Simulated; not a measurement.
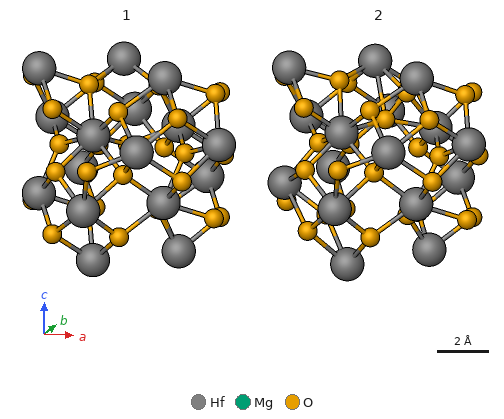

Two geometries of a defect cell of composition Hf₃₀MgO₆₄, drawn at one scale. One is the start of a relaxation, the other its converged end. A ball-and-stick model of the atoms within 5.0 Å of the atom that moves most (axes of the cell of the calculation (origin shifted)), seen slightly off an axis.

All numbers below come from DFT, PBEsol, PAW, plane waves. (plane-wave cutoff 420 eV; k-point mesh 1 × 1 × 1; mesh shifted by (0.25, 0.25, 0.25); no spin polarisation; atoms relaxed in a fixed cell; force threshold 0.03 eV/Å; at most 80 steps)

### Which of the two is the end point?

Structure 2 is the relaxed one. After 26 geometry steps the energy has fallen by 4.320 eV per cell of the calculation. Largest force component: 2.3 eV/Å at the start, 0.012 eV/Å at the end. An O atom moves most: 1.07 Å roughly along [1 0 3]. Largest moves by element: O 1.07 Å, Hf 0.54 Å, Mg 0.11 Å. The lattice vectors keep their values. Some distances before and after: O–O 2.786 → 1.472 Å, O–O 2.522 → 1.480 Å, Hf–O 3.403 → 2.467 Å, Hf–Hf 3.390 → 4.067 Å. New bonds form, among them: Hf–O (3.40 → 2.47 Å). Bond angles that change, for instance: Hf–O–Hf 106.3° → 149.0°, Hf–O–Hf 130.9° → 151.8°, Hf–O–Hf 124.7° → 106.7°. Cost: 40 s on 1 × NVIDIA GB200 with 8 threads of Arm Neoverse-V2, peak memory 2 GiB.
